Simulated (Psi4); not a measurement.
Single-point calculation of PH$_{2}$F

System: PH$_{2}$F (phosphinous fluoride(8ci,9ci)), SMILES FP.
Method: EDF1/6-31++G**, RKS (Psi4 1.11).

The geometry comes from this level: GFN2-xTB.

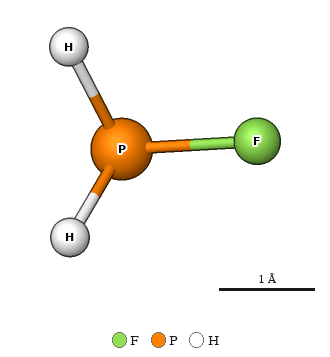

**Figure 1.** The structure (ball-and-stick view, seen at a tilt).

Input (run.py):
```python
import psi4

psi4.set_memory('1600 MB')
psi4.set_num_threads(1)
psi4.set_output_file('run.log', False)

mol = psi4.geometry("""
0 1
F      1.160540     0.668850    -0.222660
P     -0.072030    -0.369080    -0.479670
H     -1.053910     0.574260    -0.129560
H     -0.034600    -0.874030     0.831900
symmetry c1
no_reorient
no_com
""")

options = {'basis': '6-31++G**', 'scf_type': 'cd'}
psi4.set_options(options)

E, wfn = psi4.energy('edf1', molecule=mol, return_wfn=True)
print(f'total energy {E:.8f} hartree = {E * 27.211386:.5f} eV')
```

Machine: 1 thread of Intel Xeon (Granite Rapids), 96 GiB of memory available, shared host.

Command:
```bash
python run.py
```

The program's output:
```
:17:51:15,67 INFO     [psi4.driver.task_planner:259] PLANNING Atomic:  keywords={'SCF_TYPE': 'CD', 'function_kwargs': {}}
:17:51:15,69 INFO     [psi4.driver.driver:531] Compute energy(): method=edf1, basis=6-31++g**, molecule=default, nre=59.6290175422606
emigio,

    h
    h
    h

    -----------------------------------------------------------------------

    Memory:     1.5 GiB
    Threads:    1
                ecpint, einsums, f̶o̶r̶t̶e̶, gauxc, gcp, g̶d̶m̶a̶, geometric, g̶p̶u̶_̶d̶f̶c̶c̶,
                i̶n̶t̶e̶g̶r̶a̶t̶o̶r̶x̶x̶, i̶p̶i̶, libefp, m̶d̶i̶, m̶p̶2̶d̶, m̶r̶c̶c̶, ooo,
                o̶p̶e̶n̶f̶e̶r̶m̶i̶o̶n̶p̶s̶i̶4̶, pcmsolver, p̶s̶i̶4̶f̶o̶c̶k̶c̶i̶, p̶s̶i̶x̶a̶s̶,
                p̶y̶e̶i̶n̶s̶u̶m̶s̶, r̶e̶s̶p̶, s̶i̶m̶i̶n̶t̶, s̶n̶s̶m̶p̶2̶,
                v̶2̶r̶d̶m̶_̶c̶a̶s̶s̶c̶f̶

   => Loading Basis Set <=

    Name: 6-31++G**
    Role: ORBITAL
    Keyword: BASIS

         ---------------------------------------------------------
                                   SCF
                              RKS Reference
                        1 Threads,   1525 MiB Core
         ---------------------------------------------------------

  ==> Geometry <==

    Molecular point group: c1
    Full point group: C1

    Geometry (in Angstrom), charge = 0, multiplicity = 1:

       Center              X                  Y                   Z               Mass
    ------------   -----------------  -----------------  -----------------  -----------------
         F            1.160540000000     0.668850000000    -0.222660000000    18.998403162730
         P           -0.072030000000    -0.369080000000    -0.479670000000    30.973761998420
         H           -1.053910000000     0.574260000000    -0.129560000000     1.007825032230
         H           -0.034600000000    -0.874030000000     0.831900000000     1.007825032230

  Running in c1 symmetry.

  Rotational constants: A =      1.33600  B =      0.43334  C =      0.35545 [cm^-1]
  Rotational constants: A =  40052.13818  B =  12991.35273  C =  10656.04836 [MHz]
  Nuclear repulsion =   59.629017542260598

  Charge       = 0
  Multiplicity = 1
  Electrons    = 26
  Nalpha       = 13
  Nbeta        = 13

  ==> Algorithm <==

  SCF Algorithm Type is CD.
  DIIS enabled.
  MOM disabled.
  Fractional occupation disabled.
  Guess Type is SAD.
  Energy threshold   = 1.00e-06
  Density threshold  = 1.00e-06
  Integral threshold = 1.00e-12

  ==> Primary Basis <==

  Basis Set: 6-31++G**
    Blend: 6-31++G**
    Number of shells: 26
    Number of basis functions: 54
    Number of Cartesian functions: 54
    Spherical Harmonics?: false
    Max angular momentum: 2

  ==> DFT Potential <==

   => LibXC <=

    Version 7.1.2

   => Composite Functional: EDF1 <=

    EDF1 GGA Exchange-Correlation Functional

    Deriv               =              1
    GGA                 =           TRUE
    Meta                =          FALSE

    Exchange Hybrid     =          FALSE
    MP2 Hybrid          =          FALSE

   => Exchange Functionals <=

    -0.9228   Slater exchange
    10.4017         Becke 88
    -8.4479         Becke 88

   => Correlation Functionals <=

    1.0000   Lee, Yang & Parr

   => LibXC Density Thresholds  <==

    XC_GGA_XC_EDF1:  1.00E-15

   => Molecular Quadrature <=

    Radial Scheme          =       TREUTLER
    Pruning Scheme         =           NONE
    Nuclear Scheme         =       TREUTLER

    Blocking Scheme        =         OCTREE
    BS radius alpha        =              1
    Pruning alpha          =              1
    Radial Points          =             75
    Spherical Points       =            302
    Total Points           =          88427
    Total Blocks           =            702
    Max Points             =            256
    Max Functions          =             54
    Weights Tolerance      =       1.00E-15

  ==> Integral Setup <==

  ==> CDJK: Cholesky-decomposed J/K Matrices <==

    J tasked:                     Yes
    K tasked:                      No
    wK tasked:                     No
    Integrals threads:              1
    Memory [MiB]:                1012
    Algorithm:                   Core
    Integral Cache:              NONE
    Schwarz Cutoff:             1E-12
    Cholesky tolerance:      1.00E-04
    No. Cholesky vectors:         206

  Cached 100.0% of DFT collocation blocks in 0.129 [GiB].

  Minimum eigenvalue in the overlap matrix is 1.5158467772E-03.
  Reciprocal condition number of the overlap matrix is 2.0765754802E-04.
    Using symmetric orthogonalization.

  ==> Pre-Iterations <==

  SCF Guess: Superposition of Atomic Densities via on-the-fly atomic UHF (no occupation information).

   -------------------------
    Irrep   Nso     Nmo
   -------------------------
     A         54      54
   -------------------------
    Total      54      54
   -------------------------

  ==> Iterations <==

                        Total Energy        Delta E     RMS |[F,P]|

   @RKS iter SAD:  -442.19834800694332   -4.42198e+02   0.00000e+00
   @RKS iter   1:  -442.38388189173685   -1.85534e-01   7.47036e-03 ADIIS/DIIS
   @RKS iter   2:  -442.25902888792166    1.24853e-01   1.39617e-02 ADIIS/DIIS
   @RKS iter   3:  -442.44647360046122   -1.87445e-01   2.12631e-03 ADIIS/DIIS
   @RKS iter   4:  -442.45323692908300   -6.76333e-03   3.43787e-04 ADIIS/DIIS
   @RKS iter   5:  -442.45340960938825   -1.72680e-04   8.38199e-05 DIIS
   @RKS iter   6:  -442.45342446594964   -1.48566e-05   1.85092e-05 DIIS
   @RKS iter   7:  -442.45342509267408   -6.26724e-07   4.26871e-06 DIIS
   @RKS iter   8:  -442.45342512285259   -3.01785e-08   6.05127e-07 DIIS
  Energy and wave function converged.

  ==> Post-Iterations <==

   Electrons on quadrature grid:
      Ntotal   =   26.0000013089 ; deviation = 1.309e-06

    Orbital Energies [Eh]
    ---------------------

    Doubly Occupied:

       1A    -76.407767     2A    -24.297712     3A     -6.388743
       4A     -4.609788     5A     -4.603642     6A     -4.599034
       7A     -1.099215     8A     -0.598008     9A     -0.433452
      10A     -0.411751    11A     -0.380437    12A     -0.318236
      13A     -0.246768

    Virtual:

      14A     -0.069813    15A     -0.016369    16A     -0.010589
      17A      0.031661    18A      0.039430    19A      0.063826
      20A      0.089083    21A      0.098100    22A      0.147579
      23A      0.219807    24A      0.221161    25A      0.279994
      26A      0.359800    27A      0.360732    28A      0.381358
      29A      0.402220    30A      0.528629    31A      0.574397
      32A      0.593455    33A      0.605710    34A      0.683406
      35A      0.783112    36A      1.054587    37A      1.093523
      38A      1.458151    39A      1.463745    40A      1.534559
      41A      1.755106    42A      1.768960    43A      1.837561
      44A      1.847329    45A      1.906883    46A      1.938001
      47A      2.039390    48A      2.119080    49A      2.148171
      50A      2.591407    51A      2.720222    52A      2.729804
      53A      3.508996    54A      5.184761

    Final Occupation by Irrep:
              A
    DOCC [    13 ]
    NA   [    13 ]
    NB   [    13 ]

  @RKS Final Energy:  -442.45342512285259

   => Energetics <=

    Nuclear Repulsion Energy =             59.6290175422605984
    One-Electron Energy =                -730.8990739661280713
    Two-Electron Energy =                 263.3268350163877471
    DFT Exchange-Correlation Energy =     -34.5102037153728816
    Empirical Dispersion Energy =           0.0000000000000000
    VV10 Nonlocal Energy =                  0.0000000000000000
    Total Energy =                       -442.4534251228525932

Computation Completed

Properties will be evaluated at   0.000000,   0.000000,   0.000000 [a0]

Properties computed using the SCF density matrix

 Multipole Moments:

 ------------------------------------------------------------------------------------
     Multipole            Electronic (a.u.)      Nuclear  (a.u.)        Total (a.u.)
 ------------------------------------------------------------------------------------

 L = 1.  Multiply by 2.5417464519 to convert [e a0] to [Debye]
 Dipole X            :        -16.2198092           15.6391844           -0.5806247
 Dipole Y            :         -0.6323052            0.3471049           -0.2852003
 Dipole Z            :         16.2420624          -16.0563415            0.1857209
 Magnitude           :                                                    0.6730204

 ------------------------------------------------------------------------------------

	total time  =          1 seconds =       0.02 minutes
```

Standard output:
```
total energy -442.45342512 hartree = -12039.77094 eV
```

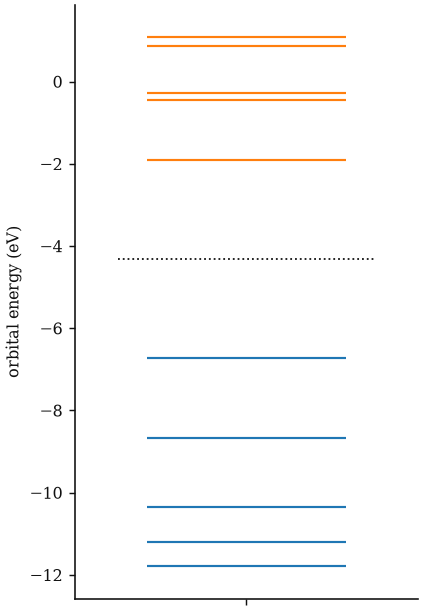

**Figure 2.** Orbital energies near the frontier; the dotted line parts filled from empty levels, and levels within 0.02 eV of each other stand side by side. Highest filled −6.71 eV, lowest empty −1.90 eV, 4.81 eV apart.

Results in brief:

- outcome: converged
- total energy: −442.453425 hartree
- basis functions: 54
- HOMO: −6.71 eV
- LUMO: −1.90 eV
- dipole moment: 1.71 D
- wall time: 2.6 s
- peak memory: 0.34 GiB
